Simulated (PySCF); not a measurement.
# NMR shielding calculation of C₇H₉GeNO₂

The run: NMR shielding calculation of C₇H₉GeNO₂. Method and program: GIAO PBE0/6-31G* NMR shielding, non-relativistic, gas phase (PySCF 2.14.0).

The geometry comes from this level: GFN2-xTB. Figures and captions count atoms from 1; the log counts them from 0 in places.

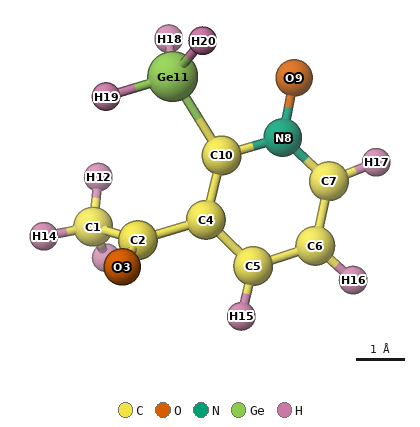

Fig. 1: The structure (ball-and-stick view, seen on its broad side; atoms are numbered from 1 in the order of the input). Sticks mark near contacts. Bond lengths as drawn: C–C 1.38 to 1.50 Å, C–Ge 1.97 Å, C–H 1.08 to 1.09 Å, C–N 1.34 to 1.35 Å, C–O 1.20 Å, Ge–H 1.48 to 1.50 Å and N–O 1.27 Å.

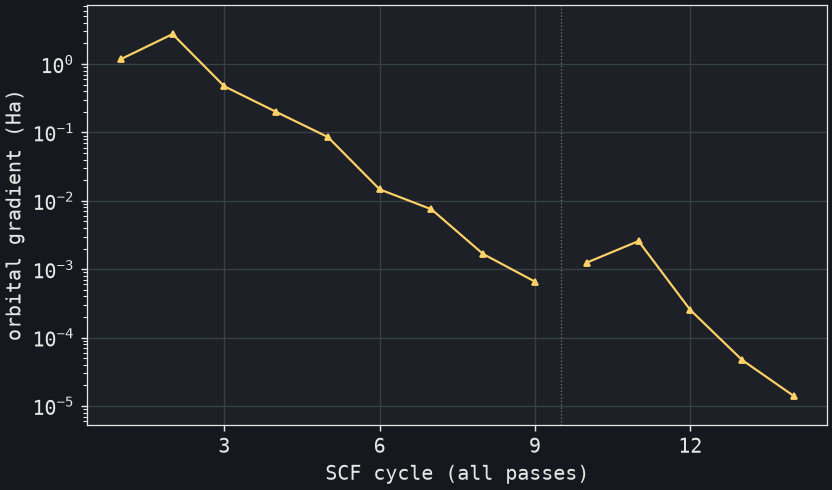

Fig. 2: Convergence of the self-consistent field: orbital gradient against the SCF cycle. The dotted line marks the change from a coarse to the final integration grid. The first 9 cycles use a coarse grid, the final grid takes over at cycle 10, and the field converges after 14 cycles in all.

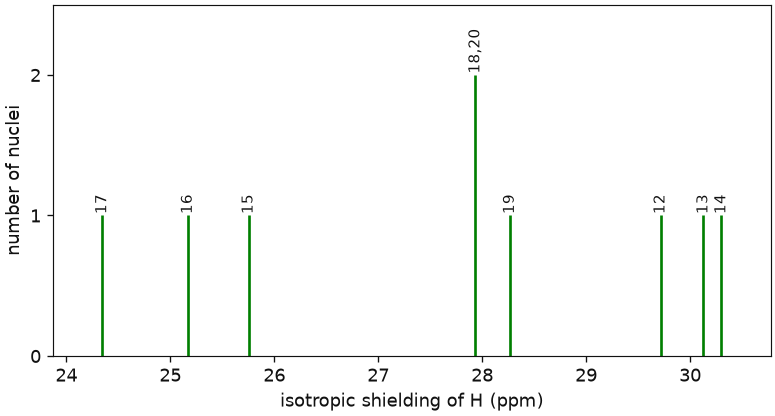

Fig. 3: Isotropic shieldings of the hydrogen nuclei in this fixed geometry, labelled by atom number; shielding grows to the right, so chemical shift grows to the left. The least shielded is H17 (24.3 ppm), the most shielded H14 (30.3 ppm).

These pictures come from the run below.

## Input file
```
{"job": {"xc": "PBE0", "basis": "6-31G*", "kind": "nmr", "pop": false}, "charge": 0, "multiplicity": 1}
C     -1.975082    -1.680567    -0.004499
C     -0.836903    -1.414181     0.942770
O     -0.787959    -1.825818     2.071764
C      0.282628    -0.626802     0.329469
C      1.498962    -1.248434     0.056069
C      2.506274    -0.503012    -0.533285
C      2.293224     0.825393    -0.826420
N      1.119322     1.407999    -0.535267
O      0.900590     2.629701    -0.789027
C      0.112342     0.712619     0.039149
Ge    -1.349425     1.984966     0.366105
H     -2.287295    -0.756964    -0.489405
H     -1.627828    -2.364054    -0.778918
H     -2.809622    -2.131314     0.525692
H      1.642814    -2.289094     0.299314
H      3.459762    -0.949501    -0.765795
H      3.033449     1.460955    -1.287408
H     -1.896374     2.435437    -0.941095
H     -2.424362     1.241701     1.110589
H     -0.859665     3.101647     1.207161
```

The first line tells a small driver script what to run in PySCF; the rest is the geometry in Å.

Command:
```bash
OMP_NUM_THREADS=1 python <driver script> task.json out
```

## What the program printed
```
coarse grid: 81408 points
cycle   1  E = -2552.9145761314  dE =  1.700e+00  |g| = 1.178e+00  |ddm| = 4.825e+00
cycle   2  E = -2551.5842522552  dE =  1.330e+00  |g| = 2.744e+00  |ddm| = 3.728e+00
cycle   3  E = -2553.1315009859  dE = -1.547e+00  |g| = 4.729e-01  |ddm| = 3.158e+00
cycle   4  E = -2553.1762857486  dE = -4.478e-02  |g| = 2.000e-01  |ddm| = 7.013e-01
cycle   5  E = -2553.1844473914  dE = -8.162e-03  |g| = 8.569e-02  |ddm| = 2.759e-01
cycle   6  E = -2553.1861414870  dE = -1.694e-03  |g| = 1.473e-02  |ddm| = 9.933e-02
cycle   7  E = -2553.1861796611  dE = -3.817e-05  |g| = 7.523e-03  |ddm| = 1.910e-02
cycle   8  E = -2553.1861930580  dE = -1.340e-05  |g| = 1.667e-03  |ddm| = 8.354e-03
cycle   9  E = -2553.1861936368  dE = -5.788e-07  |g| = 6.585e-04  |ddm| = 2.358e-03
final grid: 173256 points
cycle  10  E = -2553.1862196502  dE =  1.751e-07  |g| = 1.250e-03  |ddm| = 3.257e-03
cycle  11  E = -2553.1862184141  dE =  1.236e-06  |g| = 2.579e-03  |ddm| = 3.703e-03
cycle  12  E = -2553.1862200321  dE = -1.618e-06  |g| = 2.537e-04  |ddm| = 2.534e-03
cycle  13  E = -2553.1862200457  dE = -1.353e-08  |g| = 4.716e-05  |ddm| = 2.667e-04
cycle  14  E = -2553.1862200462  dE = -4.829e-10  |g| = 1.399e-05  |ddm| = 5.976e-05
converged SCF energy = -2553.1862200462

GIAO shielding tensors (ppm)
atom      isotropic    diamagn.    paramagn.     s11        s22        s33       span
  0 C      162.870     255.408     -92.538    141.556    151.882    195.171     53.615
  1 C        2.680     248.256    -245.576    -77.995    -26.158    112.192    190.188
  2 O     -299.634     394.557    -694.191   -893.243   -362.320    356.661   1249.904
  3 C       51.654     263.396    -211.742    -32.938     30.752    157.149    190.087
  4 C       83.943     259.101    -175.158     -1.956     62.888    190.898    192.855
  5 C       73.923     259.033    -185.111    -22.449     60.788    183.429    205.878
  6 C       68.224     254.052    -185.828      0.546     58.764    145.363    144.817
  7 N      -33.202     319.546    -352.748   -157.878   -108.693    166.965    324.843
  8 O      -84.454     401.400    -485.854   -273.472    -97.344    117.455    390.927
  9 C       53.878     249.043    -195.165      9.973     20.566    131.095    121.122
 10 Ge    1739.911    2761.734   -1021.823   1702.691   1735.221   1781.821     79.130
 11 H       29.715      32.408      -2.693     24.911     30.140     34.095      9.184
 12 H       30.129      30.581      -0.452     26.915     29.657     33.814      6.898
 13 H       30.301      29.837       0.464     27.240     28.208     35.455      8.214
 14 H       25.753      30.600      -4.847     23.219     25.200     28.841      5.621
 15 H       25.168      27.182      -2.014     22.352     25.469     27.684      5.332
 16 H       24.345      27.705      -3.361     20.567     25.192     27.275      6.708
 17 H       27.926      30.578      -2.652     21.377     22.729     39.672     18.295
 18 H       28.267      31.448      -3.181     20.431     25.036     39.334     18.903
 19 H       27.943      30.214      -2.271     20.691     22.949     40.189     19.498
```

## Summary

- outcome: converged
- total energy: −2553.186220 hartree
- HOMO: −6.48 eV
- LUMO: −1.22 eV
- dipole moment: 3.40 D
- isotropic shielding, C: 2.7 to 162.9 ppm
- isotropic shielding, O: −299.6 to −84.5 ppm
- isotropic shielding, N: −33.2 ppm
- isotropic shielding, Ge: 1739.9 ppm
- isotropic shielding, H: 24.3 to 30.3 ppm
- hardware: 1 CPU thread, shared host
- wall time: 42 s
- peak memory: 1 GiB

Spin–orbit coupling is left out, which matters for the heavy atoms.

Hardware: one thread of Arm Neoverse V1. The machine was shared with other jobs.
